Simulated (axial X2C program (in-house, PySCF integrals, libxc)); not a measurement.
# Relativistic diatomic calculation for FrP⁺

FrP⁺, single determinant with Ω = 3/2. Computed at this level: HF, two-component X2C with atomic mean-field Coulomb and Gaunt terms, Fr dyall-cv3z, P dyall-v3z (cores contracted) (axial X2C program (in-house, PySCF integrals, libxc)).

Input:
```
{"zs": [87, 15], "q": 1, "bas": ["dyall-cv3z", "dyall-v3z"], "levels": ["PBE0", "HF", "PBEsol"], "cc": true, "r0": 3.2, "thr": -2.0, "nmax": 90, "npts": 10, "nst": 2, "ntry": 6}
```

The line is the task of a batch: nuclear charges, charge, bases, the levels to run, a first guess of the distance and further settings. This report covers HF with spin-orbit coupling. The log is that of the reference distance 3.938 Å.

Launched within a batch (the task file carries these settings):
```bash
python <driver script> task.json out
```

Output:
```
two-component X2C + atomic mean field  HF
basis functions 227  fitting functions 1218  grid points 5088
iter        total energy     max residual
   1     -24615.335253131     1.23e+00
   2     -24615.366670811     1.11e-02
   3     -24615.366981382     9.84e-03
   4     -24615.367004048     1.45e-03
   5     -24615.367008999     9.18e-04
   6     -24615.367010200     3.88e-04
   7     -24615.367010684     8.48e-05
   8     -24615.367010796     8.63e-05
   9     -24615.367010821     3.36e-05
  10     -24615.367010824     5.66e-06
  11     -24615.367010825     6.22e-06
  12     -24615.367010826     8.35e-06
  13     -24615.367010827     6.49e-06
  14     -24615.367010827     2.93e-06
converged
one-electron -33848.00383004  Coulomb 9537.28762416  exact exchange -454.99220014  xc functional 0.00000000  nuclear repulsion 175.36217883  atomic mean-field constant -25.02078365
correlated 13  virtual 267  natural virtual 90  E(MP2) -0.218756058  MP2 remainder -0.009323933
iter   CCSD correlation   residual
   1     -0.234085980   9.92e-02
   2     -0.240289467   2.67e-02
   3     -0.240451237   4.88e-03
   4     -0.240461172   1.19e-03
   5     -0.240453663   3.74e-04
   6     -0.240454582   1.77e-04
   7     -0.240455717   8.01e-05
   8     -0.240455474   4.51e-05
   9     -0.240455271   3.02e-05
  10     -0.240455402   1.08e-05
  11     -0.240455510   3.48e-06
  12     -0.240455548   1.97e-06
  13     -0.240455551   1.46e-06
(T) -0.007119843305667126  T1 0.0051  D1 0.0095  max T2 0.080
```

The points of the curve:

| R (Å) | E (hartree) | dipole (D; origin at the first atom, positive when the second is positive) | highest filled (eV) | lowest empty (eV) |
| --- | --- | --- | --- | --- |
| 3.426 | −24615.361132 | 1.39 | −14.72 | −3.50 |
| 3.584 | −24615.364114 | 1.32 | −14.57 | −3.49 |
| 3.702 | −24615.365524 | 1.27 | −14.46 | −3.49 |
| 3.820 | −24615.366443 | 1.21 | −14.36 | −3.49 |
| 3.938 | −24615.367011 | 1.16 | −14.26 | −3.48 |
| 4.076 | −24615.367368 | 1.09 | −14.15 | −3.49 |
| 4.214 | −24615.367507 | 1.02 | −14.04 | −3.49 |
| 4.391 | −24615.367494 | 0.94 | −13.91 | −3.49 |
| 4.607 | −24615.367328 | 0.84 | −13.76 | −3.50 |
| 4.923 | −24615.366997 | 0.72 | −13.56 | −3.51 |

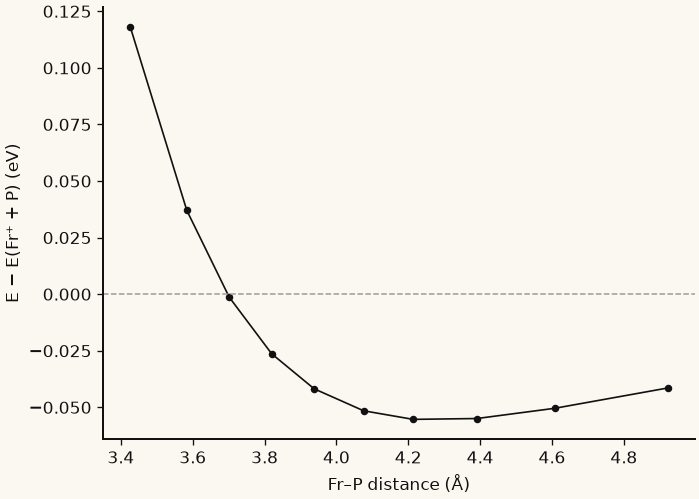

*Energy at 10 bond lengths, for one set of occupations held fixed; the line joins the points.*

A polynomial of degree 6 through 9 points gives rₑ = 4.283 Å, ωₑ = 38.64 cm⁻¹, ωₑxₑ = 1.0 cm⁻¹ and Bₑ = 0.03379 cm⁻¹. The minimum lies 0.06 eV below Fr⁺ + P, each computed as one determinant at the same level.

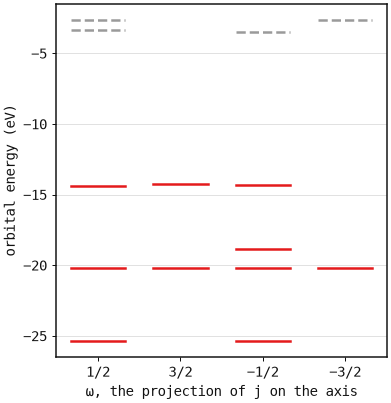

*Orbital energies near the frontier at 3.94 Å, filled (solid) and empty (dashed).*

The highest filled spinor (3/2; 99 % P p) lies at −14.26 eV, the lowest empty one (−1/2; 82 % Fr s, 16 % P p) at −3.48 eV.

Key numbers:

| quantity | value |
| --- | --- |
| outcome | converged |
| bond length rₑ | 4.283 Å |
| ωₑ | 38.64 cm⁻¹ |
| energy at the minimum | −24615.36752 hartree |
| depth below the fragments | 0.06 eV |
| hardware | 1 thread of Arm Neoverse V1, 24 GiB of memory available, shared host |
| wall time | 15 s |
| peak memory | 0.91 GiB |

Remarks:

Hartree–Fock lacks correlation, so it usually binds too weakly.
